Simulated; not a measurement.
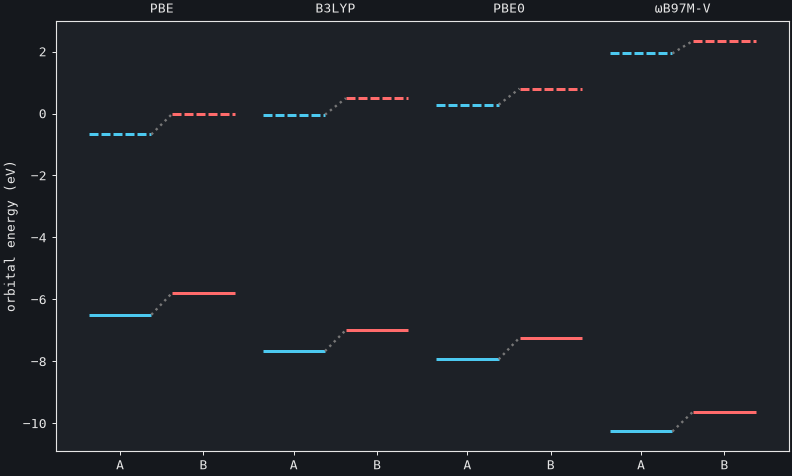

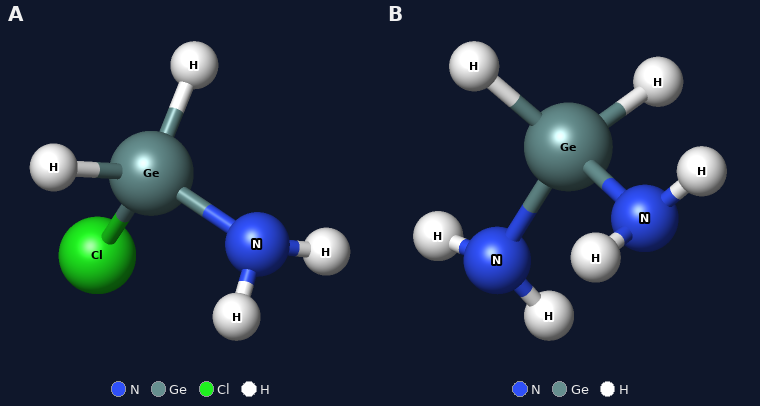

One change: A, GeNH₄Cl (SMILES [NH2][GeH2][Cl]), becomes B, GeN₂H₆ (SMILES [NH2][GeH2][NH2]). Cl on Ge is replaced by NH₂. HOMO (solid) and LUMO (dashed) computed in def2-TZVPP at PBE0-D4/def2-TZVP geometries, both minima by their frequencies, gas phase. Empty levels above zero depend strongly on the basis.

Q: What does the change do to HOMO and LUMO?

A: PBE: the HOMO rises by 0.71 eV, the LUMO rises by 0.67 eV, and the separation goes from 5.82 to 5.78 eV. B3LYP: the HOMO rises by 0.68 eV, the LUMO rises by 0.53 eV, and the separation goes from 7.63 to 7.48 eV. PBE0: the HOMO rises by 0.70 eV, the LUMO rises by 0.52 eV, and the separation goes from 8.22 to 8.04 eV. ωB97M-V: the HOMO rises by 0.64 eV, the LUMO rises by 0.41 eV, and the separation goes from 12.20 to 11.97 eV.

Q: Do the functionals agree on the effect?

A: They agree on the direction for both levels; the HOMO shift lies between 0.64 and 0.71 eV and the LUMO shift between 0.41 and 0.67 eV, while the separations themselves differ by up to 6.4 eV between functionals.
